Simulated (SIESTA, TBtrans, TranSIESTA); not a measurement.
**Green-function transport: Mo chain with one Co atom in line**

Aim: the current through Mo chain with one Co atom in line as the bias grows, with the potential solved under bias. The current runs along the third cell vector; the first and last atoms are layers of the leads.

Method: LDA, numerical atomic orbitals (DZP), PseudoDojo norm-conserving files converted to PSML; Green functions with half-infinite leads, in the first sound run; inputs show where later runs differ, in SIESTA 5.4.2, TranSIESTA 5.4.2 and TBtrans 5.4.2.

### 1. The structure

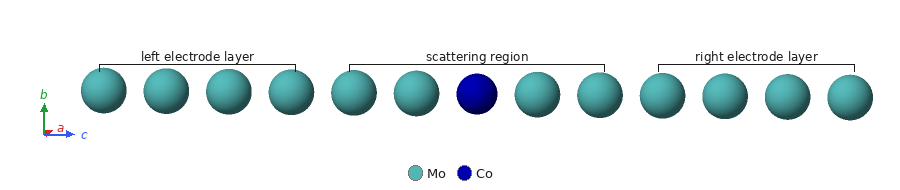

Start, viewed from the side, with the c axis across the page; molybdenum teal, cobalt blue.

The cell holds 13 atoms: 12 Mo and 1 Co. Cell: a = 9.000 Å, b = 9.000 Å, c = 29.100 Å, α = 90.0°, β = 90.0°, γ = 90.0°. Regions: left electrode layer, 4 atoms (4 Mo); scattering region, 5 atoms (4 Mo and 1 Co); right electrode layer, 4 atoms (4 Mo). Vacuum lies along a and b. The structure's axis is c.

Coordinates:

```xyz
13
Lattice="9.0000 0.0000 0.0000 0.0000 9.0000 0.0000 0.0000 0.0000 29.0996" Properties=species:S:1:pos:R:3
Mo    4.5000    4.5000    1.1250
Mo    4.5000    4.5000    3.3750
Mo    4.5000    4.5000    5.6250
Mo    4.5000    4.5000    7.8750
Mo    4.5000    4.5000   10.1250
Mo    4.5000    4.5000   12.3750
Co    4.5000    4.5000   14.5498
Mo    4.5000    4.5000   16.7246
Mo    4.5000    4.5000   18.9746
Mo    4.5000    4.5000   21.2246
Mo    4.5000    4.5000   23.4746
Mo    4.5000    4.5000   25.7246
Mo    4.5000    4.5000   27.9746
```

### 2. The electrode

The half-infinite leads enter through self-energies, which come from the Hamiltonian of one bulk principal layer. This run also gives the lead's Fermi level, to which the junction is matched.

ELEC.fdf

```
SystemLabel ELEC
NumberOfAtoms 4
NumberOfSpecies 2
%block ChemicalSpeciesLabel
  1 42 Mo
  2 27 Co
%endblock ChemicalSpeciesLabel
LatticeConstant 1.0 Ang
%block LatticeVectors
  9.000000 0.000000 0.000000
  0.000000 9.000000 0.000000
  0.000000 0.000000 9.000000
%endblock LatticeVectors
AtomicCoordinatesFormat Ang
%block AtomicCoordinatesAndAtomicSpecies
  4.500000 4.500000 1.125000 1
  4.500000 4.500000 3.375000 1
  4.500000 4.500000 5.625000 1
  4.500000 4.500000 7.875000 1
%endblock AtomicCoordinatesAndAtomicSpecies
%block DM.InitSpin
%endblock DM.InitSpin
XC.Functional LDA
XC.Authors PW92
PAO.BasisSize DZP
PAO.EnergyShift 0.01 Ry
PAO.SplitNorm 0.15
Mesh.Cutoff 300 Ry
ElectronicTemperature 300 K
Spin polarized
MaxSCFIterations 200
SCF.MustConverge true
SCF.DM.Tolerance 0.0001
SCF.H.Tolerance 0.001 eV
SCF.Mixer.Method Pulay
SCF.Mixer.Weight 0.05
SCF.Mixer.History 10
WriteMullikenPop 1
%block kgrid.MonkhorstPack
  1 0 0 0.0
  0 1 0 0.0
  0 0 34 0.0
%endblock kgrid.MonkhorstPack
Diag.ParallelOverK true
TS.HS.Save true
TS.DE.Save true
```

Command:

```sh
> OMP_NUM_THREADS=1 mpirun -n 4 siesta ELEC.fdf > main.lead.out
```

What it wrote:

```text
[set-up: chosen lines alone; mixer, timer, moment and ruler lines and repeats of a warning are left out throughout]
                           *  WELCOME TO SIESTA  *
reinit: Reading from file ELEC.fdf
*** WARNING:  FDF module: fdf_read: block DM.InitSpin is empty...
reinit: System Label: ELEC
Semicore shell(s) with  8 electrons included in the valence for Mo
Semicore shell(s) with  8 electrons included in the valence for Co
%block PAO.Basis                 # Define Basis set
# WARNING: This information might be incomplete!
Mo                    5                    # Species label, number of l-shells
 n=4   0   1                         # n, l, Nzeta
   2.931
   1.000
 n=5   0   2                         # n, l, Nzeta
   7.672      5.749
   1.000      1.000
 n=4   1   1                         # n, l, Nzeta
   3.353
   1.000
 n=5   1   1                         # n, l, Nzeta
   7.672
   1.000
 n=4   2   2                         # n, l, Nzeta
   5.681      3.893
   1.000      1.000
Co                    5                    # Species label, number of l-shells
 n=3   0   1                         # n, l, Nzeta
   2.299
   1.000
 n=4   0   2                         # n, l, Nzeta
   6.342      4.612
   1.000      1.000
 n=3   1   1                         # n, l, Nzeta
   2.542
   1.000
 n=4   1   1                         # n, l, Nzeta
   6.342
   1.000
 n=3   2   2                         # n, l, Nzeta
   3.921      2.439
   1.000      1.000
%endblock PAO.Basis
siesta: System type = chain
initatomlists: Number of atoms, orbitals, and projectors:      4    76    72
redata: Spin configuration                          = collinear
redata: Mesh Cutoff                                 =   300.0000 Ry
redata: Max. number of SCF Iter                     =      200
Total number of electrons:    56.000000
siesta: k-grid: Number of k-points = 18
Attempting to read DM from file... Failed...
InitMesh: MESH = 96 x 96 x 96 = 884736
InitMesh: Mesh cutoff (required, used) =   300.000   314.456 Ry
[...]
iscf     Eharris(eV)        E_KS(eV)     FreeEng(eV)     dDmax    Ef(eV) dHmax(eV)
   scf:    1    -7607.559536    -7627.045358    -7627.066097  0.417940 -2.257506  9.335728
   scf:    2    -7630.046434    -7628.583350    -7628.601987  0.042433 -2.501593  8.029266
   scf:    3    -7635.110310    -7632.876588    -7632.895288  0.212420 -3.981075  0.884607
   scf:    4    -7632.637125    -7632.859720    -7632.879010  0.055947 -4.451238  1.508563
   scf:    5    -7632.721704    -7632.916827    -7632.934656  0.069384 -3.784090  1.156404
   scf:    6    -7632.942315    -7632.929735    -7632.947723  0.002677 -3.808238  1.061182
   scf:    7    -7633.034527    -7632.997780    -7633.017418  0.021186 -4.000354  0.135562
   scf:    8    -7632.991453    -7632.996400    -7633.016480  0.007121 -4.067906  0.181436
   scf:    9    -7632.999567    -7632.998722    -7633.018567  0.004861 -4.024862  0.020505
mix: Pulay -- inversion failed, > SVD [rank/size] 5 / 8
   scf:   10    -7632.998602    -7632.998684    -7633.018579  0.000771 -4.032266  0.014663
   scf:   11    -7632.998722    -7632.998704    -7633.018590  0.000208 -4.030519  0.006575
   scf:   12    -7632.998725    -7632.998715    -7633.018593  0.000152 -4.029132  0.000289
   scf:   13    -7632.998714    -7632.998714    -7633.018593  0.000022 -4.029113  0.000029
SCF Convergence by DM+H criterion
max |DM_out - DM_in|         :     0.0000218874
max |H_out - H_in|      (eV) :     0.0000294018
SCF cycle converged after 13 iterations
[...]
siesta: E_KS(eV) =            -7632.9987
[...]
Max    0.000000    constrained
[...]
siesta: Final energy (eV):
siesta:  Band Struct. =   -1582.461707
siesta:       Kinetic =    2459.218813
siesta:       Hartree =    6010.066199
siesta:         Edftu =       0.000000
siesta:       Eso     =       0.000000
siesta:    Ext. field =       0.000000
siesta:         Exch. =    -995.808338
siesta:         Corr. =    -110.424387
siesta:     Bulk bias =       0.000000
siesta:   Exch.-corr. =   -1106.232725
siesta:  Ion-electron =  -14913.369521
siesta:       Ion-ion =     -82.681481
siesta:       Ekinion =       0.000000
siesta: D3 dispersion =       0.000000
siesta:         Total =   -7632.998714
siesta:         Fermi =      -4.029113
[...]
WARNING: BASIS_ENTHALPY and BASIS_HARRIS_ENTHALPY files are deprecated. They will be removed in future releases.
[...]
Mulliken Atomic Populations:
Atom #   charge [q] valence [e]      Sz [e]  Species
     1    -0.000000   14.000000    0.000000  Mo
     2     0.000000   14.000000    0.000000  Mo
     3    -0.000000   14.000000    0.000000  Mo
     4     0.000000   14.000000    0.000000  Mo
-------------------------------------------
 Total    -0.000000                0.000000
[...]
Job completed
Job completed
```

Run time: 4.4 s. Hardware: 4 MPI ranks of Arm Neoverse V2, shared host; peak memory 0.8 GiB.

This step gave:

```yaml
free_energy: -7633.0186 eV
fermi_energy: -4.029 eV
orbitals: 76
largest_coupling_past_the_next_principal_layer: 0 eV
```

SIESTA lists orbital radii in bohr. The longest on the lead's atoms, 7.67 bohr, is 4.06 Å, so two such orbitals overlap up to 8.12 Å; the nearest atoms of layers two apart are 11.25 Å apart. The projectors of the pseudopotentials let the Hamiltonian reach a little farther than the overlap.

The open system couples each principal layer to its neighbours alone. The stored Hamiltonian has no element past the next layer.

### 3. The junction at zero bias

This step: LDA, numerical atomic orbitals (DZP), PseudoDojo norm-conserving files converted to PSML; open system by non-equilibrium Green functions (TranSIESTA 5.4.2).

The scattering region is made self-consistent with the leads attached; the density comes from a contour in the complex plane, and the charge is free to flow in or out.

DEV.fdf

```
SystemLabel DEV
NumberOfAtoms 13
NumberOfSpecies 2
%block ChemicalSpeciesLabel
  1 42 Mo
  2 27 Co
%endblock ChemicalSpeciesLabel
LatticeConstant 1.0 Ang
%block LatticeVectors
  9.000000 0.000000 0.000000
  0.000000 9.000000 0.000000
  0.000000 0.000000 29.099600
%endblock LatticeVectors
AtomicCoordinatesFormat Ang
%block AtomicCoordinatesAndAtomicSpecies
  4.500000 4.500000 1.125000 1
  4.500000 4.500000 3.375000 1
  4.500000 4.500000 5.625000 1
  4.500000 4.500000 7.875000 1
  4.500000 4.500000 10.125000 1
  4.500000 4.500000 12.375000 1
  4.500000 4.500000 14.549800 2
  4.500000 4.500000 16.724600 1
  4.500000 4.500000 18.974600 1
  4.500000 4.500000 21.224600 1
  4.500000 4.500000 23.474600 1
  4.500000 4.500000 25.724600 1
  4.500000 4.500000 27.974600 1
%endblock AtomicCoordinatesAndAtomicSpecies
%block DM.InitSpin
  7 2.00
%endblock DM.InitSpin
XC.Functional LDA
XC.Authors PW92
PAO.BasisSize DZP
PAO.EnergyShift 0.01 Ry
PAO.SplitNorm 0.15
Mesh.Cutoff 300 Ry
ElectronicTemperature 300 K
Spin polarized
MaxSCFIterations 200
SCF.MustConverge true
SCF.DM.Tolerance 0.002
SCF.H.Tolerance 0.03 eV
TS.SCF.DM.Tolerance 0.0001
TS.SCF.H.Tolerance 2.205e-04 Ry
SCF.Mixer.Method Pulay
SCF.Mixer.Weight 0.05
SCF.Mixer.History 10
WriteMullikenPop 1
%block kgrid.MonkhorstPack
  1 0 0 0.0
  0 1 0 0.0
  0 0 6 0.0
%endblock kgrid.MonkhorstPack
%block TS.Elecs
  Left
  Right
%endblock TS.Elecs
%block TS.Elec.Left
  HS ELEC.TSHS
  DM-init bulk
  chemical-potential Left
  semi-inf-direction -A3
  electrode-position 1
  bulk true
  Eta 0.0001 eV
  Out-of-core true
  tbt.Out-of-core false
%endblock TS.Elec.Left
%block TS.Elec.Right
  HS ELEC.TSHS
  DM-init bulk
  chemical-potential Right
  semi-inf-direction +A3
  electrode-position end -1
  bulk true
  Eta 0.0001 eV
  Out-of-core true
  tbt.Out-of-core false
%endblock TS.Elec.Right
%block TS.ChemPots
  Left
  Right
%endblock TS.ChemPots
%block TS.ChemPot.Left
  mu V/2
  contour.eq
    begin
      C-Left
      T-Left
    end
%endblock TS.ChemPot.Left
%block TS.Contour.C-Left
  part circle
  from -120.0 eV + V/2 to -10 kT + V/2
  points 40
  method g-legendre
%endblock TS.Contour.C-Left
%block TS.Contour.T-Left
  part tail
  from prev to inf
  points 10
  method g-fermi
%endblock TS.Contour.T-Left
%block TS.ChemPot.Right
  mu -V/2
  contour.eq
    begin
      C-Right
      T-Right
    end
%endblock TS.ChemPot.Right
%block TS.Contour.C-Right
  part circle
  from -120.0 eV - V/2 to -10 kT - V/2
  points 40
  method g-legendre
%endblock TS.Contour.C-Right
%block TS.Contour.T-Right
  part tail
  from prev to inf
  points 10
  method g-fermi
%endblock TS.Contour.T-Right
TS.Elecs.Neglect.Principal true
TS.Contours.Eq.Pole 2.5 eV
%block TS.Contours.nEq
  neq
%endblock TS.Contours.nEq
%block TS.Contour.nEq.neq
  part line
  from -|V|/2 - 5 kT to |V|/2 + 5 kT
  delta 0.02 eV
  method mid-rule
%endblock TS.Contour.nEq.neq
SaveElectrostaticPotential true
DM.UseSaveDM true
SolutionMethod transiesta
TS.Voltage 0 eV
TS.SCF.dQ.Converge false
TS.Contours.nEq.Eta 0.005 eV
```

Command:

```sh
> OMP_NUM_THREADS=1 mpirun -n 4 siesta DEV.fdf > main.scf0.out
```

What it wrote:

```text
[set-up: chosen lines alone; mixer, timer, moment and ruler lines and repeats of a warning are left out throughout]
                           *  WELCOME TO SIESTA  *
reinit: Reading from file DEV.fdf
reinit: System Label: DEV
Semicore shell(s) with  8 electrons included in the valence for Mo
Semicore shell(s) with  8 electrons included in the valence for Co
# WARNING: This information might be incomplete!
siesta: System type = chain
initatomlists: Number of atoms, orbitals, and projectors:     13   247   234
redata: Spin configuration                          = collinear
redata: Mesh Cutoff                                 =   300.0000 Ry
redata: Max. number of SCF Iter                     =      200
Total number of electrons:   185.000000
siesta: k-grid: Number of k-points = 4
ts: Voltage                                         =    0.0000 Volts
ts: Electronic temperature                          =  300.000000 K
ts: Solution method                                 =    BTD
ts:           >> Electrodes <<
ts: >> Left
ts:   Semi-infinite direction for electrode         = negative wrt. E3
ts:   Chemical shift                                =    0.000000 eV
ts:   Electronic temperature                        =  300.000000 K
ts:   Bulk H, S in electrode region                 =    T
ts: >> Right
ts:   Semi-infinite direction for electrode         = positive wrt. E3
ts:   Chemical shift                                =    0.000000 eV
ts:   Electronic temperature                        =  300.000000 K
ts:   Bulk H, S in electrode region                 =    T
ts:            >> Residual contour <<
ts:    Number of poles                              =   16
ts:          >> Equilibrium contour <<
 Left principal cell is perfect!
 Right principal cell is perfect!
Attempting to read DM, EDM from TSDE file... Failed...
Attempting to read DM from file... Failed...
transiesta: Initialization run using siesta
InitMesh: MESH = 96 x 96 x 320 = 2949120
InitMesh: Mesh cutoff (required, used) =   300.000   314.456 Ry
[...]
iscf     Eharris(eV)        E_KS(eV)     FreeEng(eV)     dDmax    Ef(eV) dHmax(eV)
   scf:    1   -26956.455192   -27027.142752   -27027.194144  0.767328 -2.216338 19.692178
   scf:    2   -26999.365717   -27024.859663   -27024.924759  0.225661 -2.584149 16.372994
   scf:    3   -26981.526239   -27026.009666   -27026.081220  0.375073 -2.509905 31.823056
   scf:    4   -27044.773765   -27036.143167   -27036.223987  0.118360 -2.892327 21.691524
   scf:    5   -27053.500660   -27049.591126   -27049.642302  0.185295 -3.890473  9.468690
   scf:    6   -27051.366128   -27051.265399   -27051.306534  0.165675 -4.073758  1.447153
   scf:    7   -27051.326089   -27051.363794   -27051.401796  0.022680 -4.191331  1.193687
   scf:    8   -27051.391710   -27051.414891   -27051.452402  0.011661 -4.199919  0.601250
   scf:    9   -27051.365936   -27051.472348   -27051.511572  0.040588 -4.260486  0.604118
   scf:   10   -27051.544132   -27051.517916   -27051.558275  0.010222 -4.247519  0.879022
   scf:   11   -27050.965942   -27051.425305   -27051.465423  0.038953 -4.195379  1.261034
   scf:   12   -27051.704445   -27051.639353   -27051.682901  0.040736 -4.200328  0.383128
[... 45 further cycles ...]
ts-scf:   27   -33795.643324   -33795.641460   -33795.641460  0.000248 -4.200520  0.005627
ts-q:         D        E1        C1        E2        C2         dQ    Qup-Qdn
ts-q:    71.962    54.903     1.062    54.903     1.062 -0.114E-01  0.131E+01
ts-scf:   28   -33795.644265   -33795.642864   -33795.642864  0.000630 -4.200520  0.003792
ts-q:    71.962    54.903     1.062    54.903     1.062 -0.114E-01  0.131E+01
ts-scf:   29   -33795.644191   -33795.643523   -33795.643523  0.000193 -4.200520  0.003019
ts-q:    71.962    54.903     1.062    54.903     1.062 -0.113E-01  0.131E+01
ts-scf:   30   -33795.639424   -33795.641469   -33795.641469  0.000309 -4.200520  0.002469
ts-q:    71.962    54.903     1.062    54.903     1.062 -0.114E-01  0.132E+01
ts-scf:   31   -33795.637874   -33795.639674   -33795.639674  0.000140 -4.200520  0.001381
ts-q:    71.962    54.903     1.062    54.903     1.062 -0.114E-01  0.132E+01
ts-scf:   32   -33795.635069   -33795.637372   -33795.637372  0.000540 -4.200520  0.001163
ts-q:    71.962    54.903     1.062    54.903     1.062 -0.113E-01  0.132E+01
ts-scf:   33   -33795.636107   -33795.636732   -33795.636732  0.000897 -4.200520  0.000949
ts-q:    71.962    54.903     1.062    54.903     1.062 -0.113E-01  0.133E+01
ts-scf:   34   -33795.636849   -33795.636790   -33795.636790  0.000146 -4.200520  0.000905
ts-q:    71.962    54.903     1.062    54.903     1.062 -0.113E-01  0.133E+01
ts-scf:   35   -33795.639807   -33795.638295   -33795.638295  0.000376 -4.200520  0.001143
ts-q:    71.962    54.903     1.062    54.903     1.062 -0.113E-01  0.133E+01
ts-scf:   36   -33795.640272   -33795.639283   -33795.639283  0.000184 -4.200520  0.001089
ts-q:    71.962    54.903     1.062    54.903     1.062 -0.113E-01  0.133E+01
ts-scf:   37   -33795.639655   -33795.639471   -33795.639471  0.000124 -4.200520  0.000623
ts-q:    71.962    54.903     1.062    54.903     1.062 -0.113E-01  0.133E+01
ts-scf:   38   -33795.640168   -33795.639821   -33795.639821  0.000035 -4.200520  0.001039
SCF Convergence by DM+H criterion
max |DM_out - DM_in|         :     0.0000352540
max |H_out - H_in|      (eV) :     0.0010385466
     Q(TS) - Q(dev)          :    -0.0113384490
SCF cycle converged after 38 iterations
[...]
siesta: E_KS(eV) =           -27052.5652
[...]
Max    2.316577    constrained
[...]
Max    2.316577    constrained
[...]
transiesta: Charge distribution, target =    185.00000
Total charge                  [Q]  :     93.15818     91.83048    184.98866
Device                        [D]  :     36.68755     35.27436
Left                          [E1] :    27.45157     27.45157
Left                 / device [C1] :     0.50953      0.55228
Right                         [E2] :    27.45157     27.45157
Right                / device [C2] :     0.50953      0.55228
Other                         [O]  :      0.54843      0.54843
Excess charge                [dQ]  : -1.13384E-02
[...]
siesta: Final energy (eV):
siesta:  Band Struct. =   -5393.928170
siesta:       Kinetic =    9233.808798
siesta:       Hartree =   21417.020098
siesta:         Edftu =       0.000000
siesta:       Eso     =       0.000000
siesta:    Ext. field =       0.000000
siesta:         Exch. =   -3690.890583
siesta:         Corr. =    -381.559142
siesta:     Bulk bias =       0.000000
siesta:   Exch.-corr. =   -4072.449725
siesta:  Ion-electron =  -53448.895727
siesta:       Ion-ion =    -182.048595
siesta:       Ekinion =       0.000000
siesta: D3 dispersion =       0.000000
siesta:         Total =  -27052.565152
ts:         E-dN  =       0.000000
ts:     Band Stru =   -2227.089992
ts:       Kinetic =    4327.970502
ts:      Ion-elec =  -55286.132101
ts:         Total =  -33795.639821
siesta:         Fermi =      -4.200520
siesta: Atomic forces (eV/Ang):
siesta:      1    0.000000   -0.000000   -0.005775
siesta:      2    0.000000    0.000000    0.002422
siesta:      3    0.000000   -0.000000    0.049357
siesta:      4   -0.000000    0.000000   -0.690607
siesta:      5    0.000000    0.000000    2.316551
siesta:      6    0.000000    0.000000   -2.121924
siesta:      7    0.000000   -0.000000    0.000001
siesta:      8   -0.000000    0.000000    2.121968
siesta:      9   -0.000000    0.000000   -2.316577
siesta:     10    0.000000    0.000000    0.690616
siesta:     11    0.000000    0.000000   -0.049361
siesta:     12    0.000000   -0.000000   -0.002435
siesta:     13   -0.000000    0.000000    0.005763
siesta: ----------------------------------------
siesta:    Tot    0.000000    0.000000   -0.000000
[...]
WARNING: BASIS_ENTHALPY and BASIS_HARRIS_ENTHALPY files are deprecated. They will be removed in future releases.
[...]
Mulliken Atomic Populations:
Atom #   charge [q] valence [e]      Sz [e]  Species
     1    -0.000000   14.000000    0.000000  Mo
     2    -0.000002   14.000002    0.000006  Mo
     3    -0.000377   14.000377   -0.000580  Mo
     4     0.017906   13.982094   -0.020799  Mo
     5    -0.117414   14.117414   -0.038442  Mo
     6    -0.238735   14.238735    0.211583  Mo
     7     0.688573   16.311427    1.024166  Co
     8    -0.238735   14.238735    0.211571  Mo
     9    -0.117408   14.117408   -0.038437  Mo
    10     0.017908   13.982092   -0.020799  Mo
    11    -0.000377   14.000377   -0.000580  Mo
    12    -0.000002   14.000002    0.000006  Mo
    13     0.000000   14.000000    0.000000  Mo
-------------------------------------------
 Total     0.011338                1.327694
[...]
dhscf: Vacuum level (max, mean) =   -0.013209   -0.035914 eV
[...]
Job completed
Job completed
```

Wall time 54 s (4 MPI ranks); peak memory 1.2 GiB.

This step gave:

```yaml
orbitals: 247
excess_charge_of_the_open_region: -0.0113 e
```

Mulliken moment by atom:

```
atom  Mulliken moment (μB)
 Mo1                  0.00
 Mo2                  0.00
 Mo3                  0.00
 Mo4                 -0.02
 Mo5                 -0.04
 Mo6                  0.21
 Co7                  1.02
 Mo8                  0.21
 Mo9                 -0.04
Mo10                 -0.02
Mo11                  0.00
Mo12                  0.00
Mo13                  0.00
```

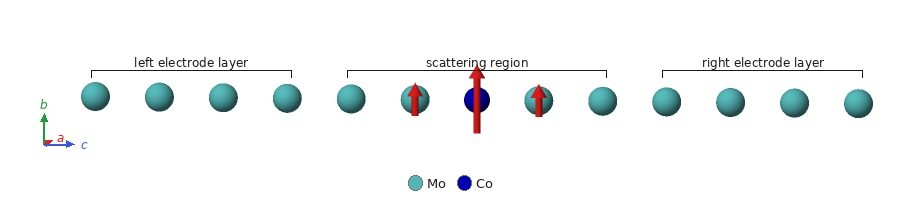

Mulliken moment as arrows, the longest 1.02 μB. Up and down stand for the sign. Arrows give size and sign along the axis of quantisation, drawn up and down the page. Each arrow also spans its atom, so small moments look longer than they are.

The open region is not held to a fixed charge; it ends 0.011 electron under neutrality, which is small. The largest force on an atom between the electrode layers and over 3 Å from them is 2.1 eV/Å, so this geometry lies well off its minimum at this level.

[end of part 1 of 2]

[Logs are printed without paths, hosts, clocks, repeated set-up lines and the standing remarks that a program may print on its own settings, such as how far it seeks lower states.]

[Hosts, paths, dates, database ids (printed as entryN), source tags and the programs' standing remarks are cut or masked in the printed files.]

[The hand estimate by Mott's formula is printed only where it lies within 25 % of the full integral.]
